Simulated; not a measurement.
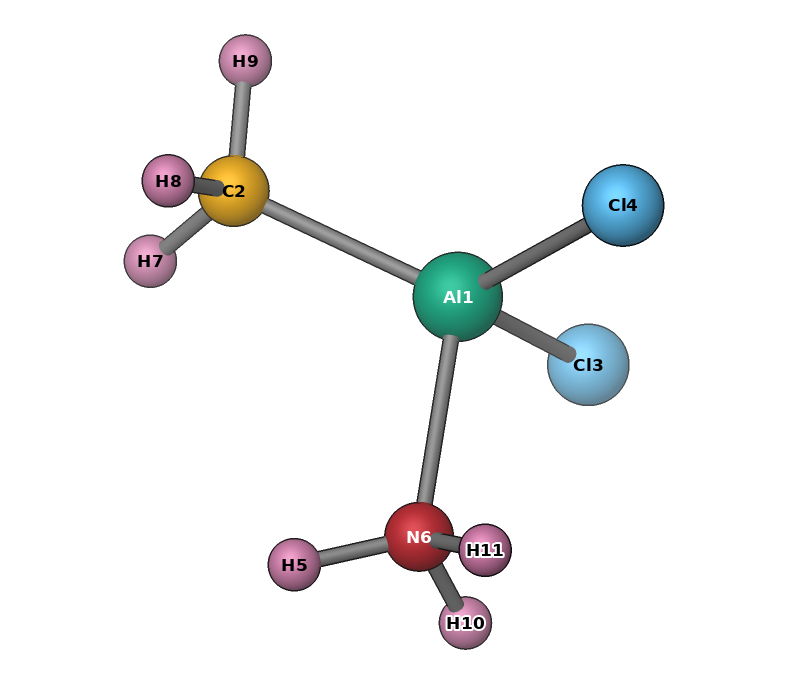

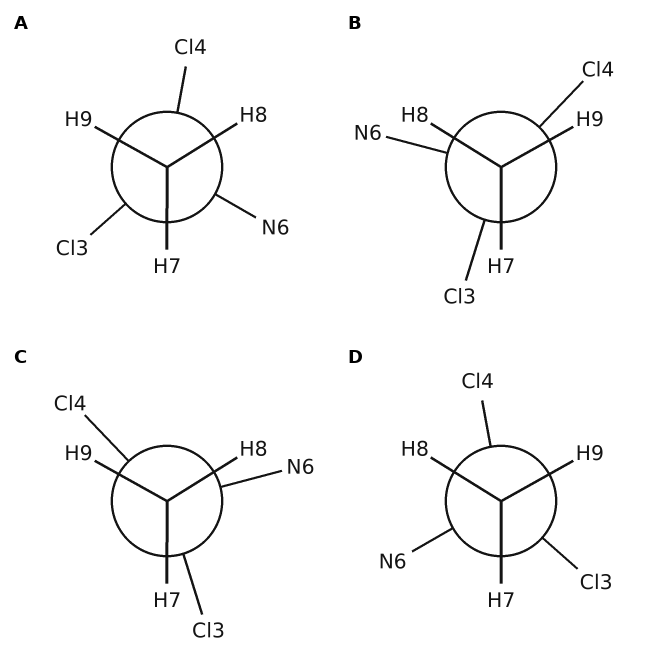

Atoms fade into the background with distance from the viewer. Bonds that would overlap in a projection are set slightly apart. The computed geometry is a stationary point of PBE0-D4/def2-TZVP, a saddle point of order 1.

Question: Which Newman projection shows the view along C2–Al1, with C2 in front?

Answer: A. The torsion angle H7–C2–Al1–Cl3 is 48°, synclinal (gauche).

Run time: the PBE0-D4/def2-TZVP run behind this (11 atoms in its input) took 28 s on 8 threads of Arm Neoverse V1. The host was shared with other jobs. The program was a development build.
